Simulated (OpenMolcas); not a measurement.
# A ladder of methods for AlH2F (SMILES [H][Al]([H])[F])

AlH2F has 4 atoms, charge 0, and is taken as a singlet. SMILES: `[H][Al]([H])[F]`. The shape comes from GFN2-xTB, which is rough for such elements, and wasn't checked as a minimum.

```xyz
4

Al    0.0196    0.0327    0.0009
H     1.5469   -0.0179    0.0141
H    -0.7390    1.3588   -0.0194
F    -0.8275   -1.3736    0.0044
```

Quantity: the energy change with the Al1–H3 bond stretched from 1.528 to 3.820 Å, in eV. The values are calculated.

```
                     level                   kind     program  value (eV)  less FCI/STO-3G  CPU time (all runs)
    HF/STO-3G (restricted)           Hartree–Fock  OpenMolcas        9.90            +4.76                3.2 s
 SVWN5/STO-3G (restricted)                    LDA  OpenMolcas        6.71            +1.57                 12 s
   PBE/STO-3G (restricted)                    GGA  OpenMolcas        6.48            +1.34                 17 s
B2PLYP/STO-3G (restricted)          double hybrid  OpenMolcas        6.64            +1.50                8.3 s
   MP2/STO-3G (restricted)    perturbation theory  OpenMolcas        6.63            +1.49                3.4 s
        CASSCF(2,2)/STO-3G         multireference  OpenMolcas        5.25            +0.11                3.6 s
     SC-NEVPT2(2,2)/STO-3G         multireference  OpenMolcas        5.18            +0.04                3.3 s
  ACPF/STO-3G (restricted)  coupled cluster or CI  OpenMolcas       -2.77            -7.91                3.6 s
                FCI/STO-3G     exact in the basis  OpenMolcas        5.14             0.00                9.5 s
```

FCI/STO-3G is exact within its basis and frozen core, so for wave-function methods in that basis the difference is their error; functionals converge differently with the basis, so for them it is only a difference. Spin-restricted single references rise too steeply as a bond breaks, Hartree–Fock most of all. Perturbation and coupled-cluster corrections on them can overshoot downwards. The first shape isn't each level's own minimum. The values span -2.77 to 9.90 eV. All rows use very small basis sets, so even the best lies far from the true value. Times are those of the runs behind each value, whatever else they computed, on shared processors: orders of magnitude only.

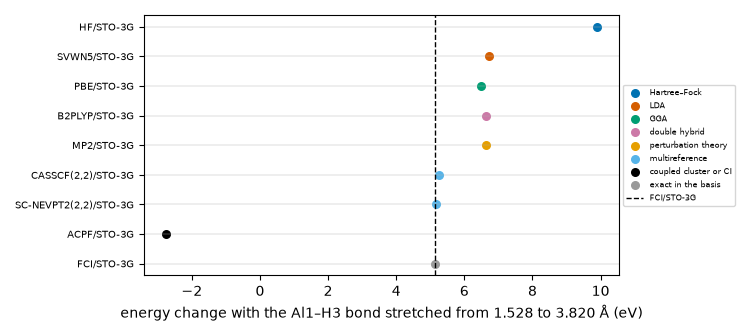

The values of the table, level by level.

Time and hardware: 18 timed runs behind this (inputs of 4 atoms) took 1.6 to 13 s of wall time each (median 1.9 s), on one thread of Arm Neoverse V1. Launch command of the longest: `pymolcas calc.input > calc.log`. The hosts were shared with other jobs, which can slow a run.
